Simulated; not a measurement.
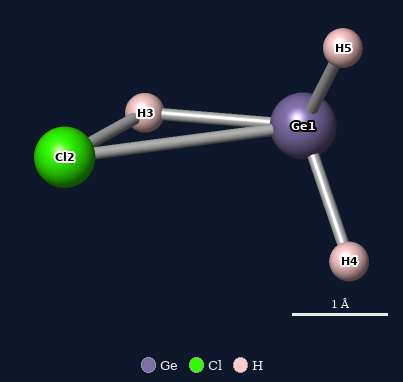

Fig. 1: The starting structure (ball-and-stick view, seen at a tilt; atoms are numbered from 1 in the order of the input). Sticks mark near contacts. Bond lengths as drawn: Cl–Ge 2.62 Å, Cl–H 1.51 Å and Ge–H 1.56 to 1.74 Å.

## Molecular dynamics of GeH₃Cl (part 1 of 3)

- system: GeH₃Cl
- method: RKS r2SCAN-D4/def2-SVP

It belongs to a series of runs on one base structure; here: dynamics from the highest image of the converged band. Figures and captions count atoms from 1; the log counts them from 0 in places.

### Input file
```yaml
crystal:
  periodic: [false, false, false]
  atoms:
    - { symbol: Ge, position_ang: [0.184208, 0.0, -0.52531] }
    - { symbol: Cl, position_ang: [1.317441, 0.0, 1.837522] }
    - { symbol: H, position_ang: [1.676851, 0.0, 0.372245] }
    - { symbol: H, position_ang: [-0.773701, 1.203368, -0.265279] }
    - { symbol: H, position_ang: [-0.773701, -1.203368, -0.265279] }
basis:
  gaussian: { orbitals: def2-SVP }
hamiltonian:
  xc: r2scan
  dispersion: d4
md:
  timestep: 0.5
  n_steps: 200
  ensemble: nve
  temperature: 300.0
  initial_velocities: maxwell_boltzmann
  seed: 11623
```

Machine: 1 thread of Arm Neoverse V2, 24 GiB of memory available, shared host.

Launched with:
```bash
dft run input.yaml --threads 1 --pin off --max-ram 2048MiB --backend cpu --events-out ev --progress --plain --runs-dir out
```

### What the program printed
```
Engine: dft, aarch64-unknown-linux-gnu
Functional definition: r2SCAN
  parameter k0 = 0.174
  parameter k1 = 0.065
  parameter a1 = 4.9479
  exchange = r2scan_x(k0 = k0, k1 = k1, a1 = a1)
  correlation = r2scan_c
720 factors; their error is unknown
mean field evaluation 1: about -69075.8969 eV, gradient 1.5e1 eV
mean field evaluation 2: about -69076.0288 eV, gradient 1.4e1 eV
mean field evaluation 4: about -69076.2649 eV, gradient 1.5e0 eV
mean field evaluation 8: about -69076.2750 eV, gradient 7.1e-2 eV
mean field evaluation 16: about -69076.2274 eV, gradient 2.2e-5 eV
mean field -69076.22736745 eV, -2538.5045342054 hartree, gradient 2.2e-5 eV, S^2 0.000000; 0 other end points of the search recorded, 0 dependent functions left out
the calculation of the forces begins
reference -69076.22737488 eV, -2538.5045344782 hartree; 26, 26 occupied and 39, 39 virtual orbitals, 720 factors
md step     0: t =     0.00 fs  T =   300.0 K  F+E_penalty+E_count = -69076.24408028 eV  E_kin = 0.116334 eV  conserved = -69076.12774628 eV  (28 SCF iters)
these checks for a lower state are left out or cut short: starts, cluster_reference, orbital_swaps, neighbouring_geometries, increment
720 factors; their error is unknown
mean field -69076.22615039 eV, -2538.5044894791 hartree, gradient 8.7e-5 eV, S^2 0.000000; 0 other end points of the search recorded, 0 dependent functions left out
the calculation of the forces begins
reference -69076.22615782 eV, -2538.5044897521 hartree; 26, 26 occupied and 39, 39 virtual orbitals, 720 factors
md step     1: t =     0.50 fs  T =   296.9 K  F+E_penalty+E_count = -69076.24288084 eV  E_kin = 0.115150 eV  conserved = -69076.12773093 eV  (28 SCF iters)
[... from here on the SCF iterations and repeated set-up lines of each step are left out, up to the last step ...]
md step     2: t =     1.00 fs  T =   287.8 K  F+E_penalty+E_count = -69076.23931208 eV  E_kin = 0.111613 eV  conserved = -69076.12769907 eV  (27 SCF iters)
md step     3: t =     1.50 fs  T =   273.9 K  F+E_penalty+E_count = -69076.23385735 eV  E_kin = 0.106201 eV  conserved = -69076.12765646 eV  (27 SCF iters)
md step     4: t =     2.00 fs  T =   256.8 K  F+E_penalty+E_count = -69076.22717894 eV  E_kin = 0.099570 eV  conserved = -69076.12760866 eV  (27 SCF iters)
md step     5: t =     2.50 fs  T =   238.5 K  F+E_penalty+E_count = -69076.22002857 eV  E_kin = 0.092467 eV  conserved = -69076.12756171 eV  (29 SCF iters)
md step     6: t =     3.00 fs  T =   220.8 K  F+E_penalty+E_count = -69076.21315950 eV  E_kin = 0.085641 eV  conserved = -69076.12751849 eV  (29 SCF iters)
md step     7: t =     3.50 fs  T =   205.7 K  F+E_penalty+E_count = -69076.20725896 eV  E_kin = 0.079776 eV  conserved = -69076.12748321 eV  (29 SCF iters)
md step     8: t =     4.00 fs  T =   194.5 K  F+E_penalty+E_count = -69076.20288874 eV  E_kin = 0.075430 eV  conserved = -69076.12745826 eV  (29 SCF iters)
md step     9: t =     4.50 fs  T =   188.3 K  F+E_penalty+E_count = -69076.20044594 eV  E_kin = 0.073001 eV  conserved = -69076.12744514 eV  (29 SCF iters)
md step    10: t =     5.00 fs  T =   187.5 K  F+E_penalty+E_count = -69076.20013834 eV  E_kin = 0.072694 eV  conserved = -69076.12744444 eV  (28 SCF iters)
md step    11: t =     5.50 fs  T =   192.2 K  F+E_penalty+E_count = -69076.20197460 eV  E_kin = 0.074519 eV  conserved = -69076.12745594 eV  (28 SCF iters)
md step    12: t =     6.00 fs  T =   201.9 K  F+E_penalty+E_count = -69076.20576891 eV  E_kin = 0.078291 eV  conserved = -69076.12747830 eV  (28 SCF iters)
md step    13: t =     6.50 fs  T =   215.7 K  F+E_penalty+E_count = -69076.21116111 eV  E_kin = 0.083652 eV  conserved = -69076.12750890 eV  (29 SCF iters)
md step    14: t =     7.00 fs  T =   232.4 K  F+E_penalty+E_count = -69076.21765624 eV  E_kin = 0.090110 eV  conserved = -69076.12754586 eV  (28 SCF iters)
md step    15: t =     7.50 fs  T =   250.4 K  F+E_penalty+E_count = -69076.22467540 eV  E_kin = 0.097092 eV  conserved = -69076.12758377 eV  (28 SCF iters)
md step    16: t =     8.00 fs  T =   268.2 K  F+E_penalty+E_count = -69076.23163237 eV  E_kin = 0.104015 eV  conserved = -69076.12761756 eV  (28 SCF iters)
md step    17: t =     8.50 fs  T =   284.6 K  F+E_penalty+E_count = -69076.23801908 eV  E_kin = 0.110378 eV  conserved = -69076.12764097 eV  (28 SCF iters)
md step    18: t =     9.00 fs  T =   298.8 K  F+E_penalty+E_count = -69076.24350105 eV  E_kin = 0.115852 eV  conserved = -69076.12764878 eV  (28 SCF iters)
md step    19: t =     9.50 fs  T =   310.4 K  F+E_penalty+E_count = -69076.24800294 eV  E_kin = 0.120366 eV  conserved = -69076.12763670 eV  (27 SCF iters)
md step    20: t =    10.00 fs  T =   320.2 K  F+E_penalty+E_count = -69076.25176927 eV  E_kin = 0.124166 eV  conserved = -69076.12760353 eV  (28 SCF iters)
md step    21: t =    10.50 fs  T =   329.6 K  F+E_penalty+E_count = -69076.25537652 eV  E_kin = 0.127824 eV  conserved = -69076.12755279 eV  (28 SCF iters)
md step    22: t =    11.00 fs  T =   340.9 K  F+E_penalty+E_count = -69076.25967938 eV  E_kin = 0.132187 eV  conserved = -69076.12749190 eV  (28 SCF iters)
md step    23: t =    11.50 fs  T =   356.5 K  F+E_penalty+E_count = -69076.26569249 eV  E_kin = 0.138261 eV  conserved = -69076.12743099 eV  (29 SCF iters)
md step    24: t =    12.00 fs  T =   379.2 K  F+E_penalty+E_count = -69076.27442719 eV  E_kin = 0.147047 eV  conserved = -69076.12738031 eV  (29 SCF iters)
md step    25: t =    12.50 fs  T =   411.0 K  F+E_penalty+E_count = -69076.28672857 eV  E_kin = 0.159380 eV  conserved = -69076.12734897 eV  (29 SCF iters)
md step    26: t =    13.00 fs  T =   453.4 K  F+E_penalty+E_count = -69076.30315491 eV  E_kin = 0.175818 eV  conserved = -69076.12733739 eV  (28 SCF iters)
md step    27: t =    13.50 fs  T =   507.0 K  F+E_penalty+E_count = -69076.32395690 eV  E_kin = 0.196617 eV  conserved = -69076.12733997 eV  (28 SCF iters)
md step    28: t =    14.00 fs  T =   572.0 K  F+E_penalty+E_count = -69076.34915718 eV  E_kin = 0.221811 eV  conserved = -69076.12734652 eV  (28 SCF iters)
md step    29: t =    14.50 fs  T =   648.2 K  F+E_penalty+E_count = -69076.37870442 eV  E_kin = 0.251359 eV  conserved = -69076.12734548 eV  (28 SCF iters)
md step    30: t =    15.00 fs  T =   735.8 K  F+E_penalty+E_count = -69076.41264390 eV  E_kin = 0.285315 eV  conserved = -69076.12732940 eV  (28 SCF iters)
md step    31: t =    15.50 fs  T =   835.4 K  F+E_penalty+E_count = -69076.45123286 eV  E_kin = 0.323935 eV  conserved = -69076.12729802 eV  (28 SCF iters)
md step    32: t =    16.00 fs  T =   948.2 K  F+E_penalty+E_count = -69076.49495374 eV  E_kin = 0.367695 eV  conserved = -69076.12725867 eV  (28 SCF iters)
md step    33: t =    16.50 fs  T =  1075.9 K  F+E_penalty+E_count = -69076.54441767 eV  E_kin = 0.417194 eV  conserved = -69076.12722399 eV  (28 SCF iters)
md step    34: t =    17.00 fs  T =  1219.7 K  F+E_penalty+E_count = -69076.60019324 eV  E_kin = 0.472986 eV  conserved = -69076.12720726 eV  (28 SCF iters)
md step    35: t =    17.50 fs  T =  1380.7 K  F+E_penalty+E_count = -69076.66262723 eV  E_kin = 0.535409 eV  conserved = -69076.12721836 eV  (28 SCF iters)
md step    36: t =    18.00 fs  T =  1558.8 K  F+E_penalty+E_count = -69076.73171622 eV  E_kin = 0.604454 eV  conserved = -69076.12726174 eV  (26 SCF iters, 3 dispersion substeps)
md step    37: t =    18.50 fs  T =  1752.9 K  F+E_penalty+E_count = -69076.80705748 eV  E_kin = 0.679721 eV  conserved = -69076.12733631 eV  (26 SCF iters, 3 dispersion substeps)
md step    38: t =    19.00 fs  T =  1961.0 K  F+E_penalty+E_count = -69076.88787698 eV  E_kin = 0.760440 eV  conserved = -69076.12743724 eV  (26 SCF iters, 3 dispersion substeps)
md step    39: t =    19.50 fs  T =  2180.5 K  F+E_penalty+E_count = -69076.97310856 eV  E_kin = 0.845551 eV  conserved = -69076.12755740 eV  (27 SCF iters, 3 dispersion substeps)
md step    40: t =    20.00 fs  T =  2408.1 K  F+E_penalty+E_count = -69077.06149159 eV  E_kin = 0.933801 eV  conserved = -69076.12769097 eV  (25 SCF iters, 3 dispersion substeps)
md step    41: t =    20.50 fs  T =  2640.2 K  F+E_penalty+E_count = -69077.15164388 eV  E_kin = 1.023809 eV  conserved = -69076.12783442 eV  (25 SCF iters, 3 dispersion substeps)
md step    42: t =    21.00 fs  T =  2873.0 K  F+E_penalty+E_count = -69077.24209660 eV  E_kin = 1.114111 eV  conserved = -69076.12798569 eV  (25 SCF iters, 3 dispersion substeps)
md step    43: t =    21.50 fs  T =  3102.7 K  F+E_penalty+E_count = -69077.33129498 eV  E_kin = 1.203149 eV  conserved = -69076.12814568 eV  (25 SCF iters, 3 dispersion substeps)
md step    44: t =    22.00 fs  T =  3324.8 K  F+E_penalty+E_count = -69077.41758196 eV  E_kin = 1.289274 eV  conserved = -69076.12830772 eV  (25 SCF iters, 3 dispersion substeps)
md step    45: t =    22.50 fs  T =  3535.0 K  F+E_penalty+E_count = -69077.49925848 eV  E_kin = 1.370796 eV  conserved = -69076.12846292 eV  (25 SCF iters, 3 dispersion substeps)
md step    46: t =    23.00 fs  T =  3729.2 K  F+E_penalty+E_count = -69077.57469360 eV  E_kin = 1.446092 eV  conserved = -69076.12860205 eV  (25 SCF iters, 3 dispersion substeps)
md step    47: t =    23.50 fs  T =  3903.5 K  F+E_penalty+E_count = -69077.64243493 eV  E_kin = 1.513717 eV  conserved = -69076.12871768 eV  (25 SCF iters, 3 dispersion substeps)
md step    48: t =    24.00 fs  T =  4055.2 K  F+E_penalty+E_count = -69077.70133204 eV  E_kin = 1.572534 eV  conserved = -69076.12879817 eV  (26 SCF iters, 3 dispersion substeps)
md step    49: t =    24.50 fs  T =  4182.4 K  F+E_penalty+E_count = -69077.75067461 eV  E_kin = 1.621832 eV  conserved = -69076.12884254 eV  (26 SCF iters, 3 dispersion substeps)
md step    50: t =    25.00 fs  T =  4284.4 K  F+E_penalty+E_count = -69077.79024088 eV  E_kin = 1.661392 eV  conserved = -69076.12884927 eV  (25 SCF iters, 3 dispersion substeps)
md step    51: t =    25.50 fs  T =  4362.0 K  F+E_penalty+E_count = -69077.82030779 eV  E_kin = 1.691487 eV  conserved = -69076.12882093 eV  (26 SCF iters, 3 dispersion substeps)
md step    52: t =    26.00 fs  T =  4417.0 K  F+E_penalty+E_count = -69077.84160423 eV  E_kin = 1.712837 eV  conserved = -69076.12876729 eV  (26 SCF iters, 3 dispersion substeps)
md step    53: t =    26.50 fs  T =  4452.1 K  F+E_penalty+E_count = -69077.85515307 eV  E_kin = 1.726445 eV  conserved = -69076.12870842 eV  (26 SCF iters, 3 dispersion substeps)
md step    54: t =    27.00 fs  T =  4469.9 K  F+E_penalty+E_count = -69077.86200980 eV  E_kin = 1.733354 eV  conserved = -69076.12865551 eV  (25 SCF iters, 3 dispersion substeps)
md step    55: t =    27.50 fs  T =  4472.8 K  F+E_penalty+E_count = -69077.86307295 eV  E_kin = 1.734455 eV  conserved = -69076.12861747 eV  (25 SCF iters, 3 dispersion substeps)
md step    56: t =    28.00 fs  T =  4462.1 K  F+E_penalty+E_count = -69077.85893271 eV  E_kin = 1.730328 eV  conserved = -69076.12860453 eV  (26 SCF iters, 3 dispersion substeps)
md step    57: t =    28.50 fs  T =  4438.4 K  F+E_penalty+E_count = -69077.84975374 eV  E_kin = 1.721140 eV  conserved = -69076.12861374 eV  (26 SCF iters, 3 dispersion substeps)
md step    58: t =    29.00 fs  T =  4401.1 K  F+E_penalty+E_count = -69077.83531137 eV  E_kin = 1.706675 eV  conserved = -69076.12863615 eV  (26 SCF iters, 3 dispersion substeps)
md step    59: t =    29.50 fs  T =  4349.1 K  F+E_penalty+E_count = -69077.81513687 eV  E_kin = 1.686478 eV  conserved = -69076.12865888 eV  (26 SCF iters, 3 dispersion substeps)
md step    60: t =    30.00 fs  T =  4280.9 K  F+E_penalty+E_count = -69077.78871617 eV  E_kin = 1.660046 eV  conserved = -69076.12867000 eV  (26 SCF iters, 3 dispersion substeps)
md step    61: t =    30.50 fs  T =  4195.7 K  F+E_penalty+E_count = -69077.75568080 eV  E_kin = 1.627020 eV  conserved = -69076.12866091 eV  (26 SCF iters, 3 dispersion substeps)
md step    62: t =    31.00 fs  T =  4093.4 K  F+E_penalty+E_count = -69077.71595377 eV  E_kin = 1.587328 eV  conserved = -69076.12862592 eV  (26 SCF iters, 3 dispersion substeps)
md step    63: t =    31.50 fs  T =  3974.6 K  F+E_penalty+E_count = -69077.66984100 eV  E_kin = 1.541276 eV  conserved = -69076.12856464 eV  (26 SCF iters, 3 dispersion substeps)
md step    64: t =    32.00 fs  T =  3841.3 K  F+E_penalty+E_count = -69077.61805118 eV  E_kin = 1.489572 eV  conserved = -69076.12847966 eV  (26 SCF iters, 3 dispersion substeps)
md step    65: t =    32.50 fs  T =  3696.1 K  F+E_penalty+E_count = -69077.56166204 eV  E_kin = 1.433286 eV  conserved = -69076.12837596 eV  (26 SCF iters, 3 dispersion substeps)
md step    66: t =    33.00 fs  T =  3542.7 K  F+E_penalty+E_count = -69077.50205640 eV  E_kin = 1.373800 eV  conserved = -69076.12825670 eV  (26 SCF iters, 3 dispersion substeps)
md step    67: t =    33.50 fs  T =  3385.3 K  F+E_penalty+E_count = -69077.44086051 eV  E_kin = 1.312733 eV  conserved = -69076.12812795 eV  (26 SCF iters, 3 dispersion substeps)
md step    68: t =    34.00 fs  T =  3228.3 K  F+E_penalty+E_count = -69077.37986528 eV  E_kin = 1.251872 eV  conserved = -69076.12799366 eV  (26 SCF iters, 3 dispersion substeps)
md step    69: t =    34.50 fs  T =  3076.8 K  F+E_penalty+E_count = -69077.32096255 eV  E_kin = 1.193106 eV  conserved = -69076.12785680 eV  (26 SCF iters, 3 dispersion substeps)
md step    70: t =    35.00 fs  T =  2935.6 K  F+E_penalty+E_count = -69077.26608805 eV  E_kin = 1.138365 eV  conserved = -69076.12772306 eV  (25 SCF iters, 3 dispersion substeps)
md step    71: t =    35.50 fs  T =  2809.7 K  F+E_penalty+E_count = -69077.21714482 eV  E_kin = 1.089547 eV  conserved = -69076.12759792 eV  (28 SCF iters, 3 dispersion substeps)
md step    72: t =    36.00 fs  T =  2703.7 K  F+E_penalty+E_count = -69077.17592471 eV  E_kin = 1.048440 eV  conserved = -69076.12748517 eV  (29 SCF iters, 3 dispersion substeps)
md step    73: t =    36.50 fs  T =  2621.7 K  F+E_penalty+E_count = -69077.14403699 eV  E_kin = 1.016645 eV  conserved = -69076.12739207 eV  (29 SCF iters, 3 dispersion substeps)
md step    74: t =    37.00 fs  T =  2567.2 K  F+E_penalty+E_count = -69077.12281946 eV  E_kin = 0.995496 eV  conserved = -69076.12732312 eV  (28 SCF iters, 3 dispersion substeps)
md step    75: t =    37.50 fs  T =  2542.6 K  F+E_penalty+E_count = -69077.11326006 eV  E_kin = 0.985976 eV  conserved = -69076.12728364 eV  (28 SCF iters, 3 dispersion substeps)
md step    76: t =    38.00 fs  T =  2549.5 K  F+E_penalty+E_count = -69077.11591821 eV  E_kin = 0.988641 eV  conserved = -69076.12727677 eV  (26 SCF iters, 3 dispersion substeps)
md step    77: t =    38.50 fs  T =  2587.9 K  F+E_penalty+E_count = -69077.13086066 eV  E_kin = 1.003554 eV  conserved = -69076.12730623 eV  (25 SCF iters, 3 dispersion substeps)
md step    78: t =    39.00 fs  T =  2656.8 K  F+E_penalty+E_count = -69077.15760879 eV  E_kin = 1.030236 eV  conserved = -69076.12737272 eV  (25 SCF iters, 3 dispersion substeps)
md step    79: t =    39.50 fs  T =  2753.2 K  F+E_penalty+E_count = -69077.19511981 eV  E_kin = 1.067644 eV  conserved = -69076.12747576 eV  (26 SCF iters, 3 dispersion substeps)
md step    80: t =    40.00 fs  T =  2873.2 K  F+E_penalty+E_count = -69077.24179822 eV  E_kin = 1.114187 eV  conserved = -69076.12761128 eV  (25 SCF iters, 3 dispersion substeps)
md step    81: t =    40.50 fs  T =  3011.4 K  F+E_penalty+E_count = -69077.29554517 eV  E_kin = 1.167770 eV  conserved = -69076.12777482 eV  (26 SCF iters, 3 dispersion substeps)
md step    82: t =    41.00 fs  T =  3161.2 K  F+E_penalty+E_count = -69077.35382948 eV  E_kin = 1.225869 eV  conserved = -69076.12796027 eV  (25 SCF iters, 3 dispersion substeps)
md step    83: t =    41.50 fs  T =  3315.3 K  F+E_penalty+E_count = -69077.41378474 eV  E_kin = 1.285625 eV  conserved = -69076.12815962 eV  (26 SCF iters, 3 dispersion substeps)
md step    84: t =    42.00 fs  T =  3465.8 K  F+E_penalty+E_count = -69077.47233549 eV  E_kin = 1.343973 eV  conserved = -69076.12836263 eV  (26 SCF iters, 3 dispersion substeps)
md step    85: t =    42.50 fs  T =  3604.6 K  F+E_penalty+E_count = -69077.52635897 eV  E_kin = 1.397801 eV  conserved = -69076.12855766 eV  (26 SCF iters, 3 dispersion substeps)
md step    86: t =    43.00 fs  T =  3724.1 K  F+E_penalty+E_count = -69077.57287641 eV  E_kin = 1.444145 eV  conserved = -69076.12873100 eV  (26 SCF iters, 3 dispersion substeps)
md step    87: t =    43.50 fs  T =  3817.6 K  F+E_penalty+E_count = -69077.60926296 eV  E_kin = 1.480393 eV  conserved = -69076.12887011 eV  (25 SCF iters, 3 dispersion substeps)
md step    88: t =    44.00 fs  T =  3879.7 K  F+E_penalty+E_count = -69077.63344238 eV  E_kin = 1.504477 eV  conserved = -69076.12896491 eV  (25 SCF iters, 3 dispersion substeps)
md step    89: t =    44.50 fs  T =  3906.9 K  F+E_penalty+E_count = -69077.64404310 eV  E_kin = 1.515034 eV  conserved = -69076.12900922 eV  (26 SCF iters, 3 dispersion substeps)
md step    90: t =    45.00 fs  T =  3897.8 K  F+E_penalty+E_count = -69077.64049361 eV  E_kin = 1.511492 eV  conserved = -69076.12900157 eV  (25 SCF iters, 3 dispersion substeps)
```

Cost: the r2SCAN-D4/def2-SVP dynamics run behind this (5 atoms in its input) needed 8.6 min (wall time) on one thread of Arm Neoverse V2. The machine was shared with other jobs. The program was a development build.
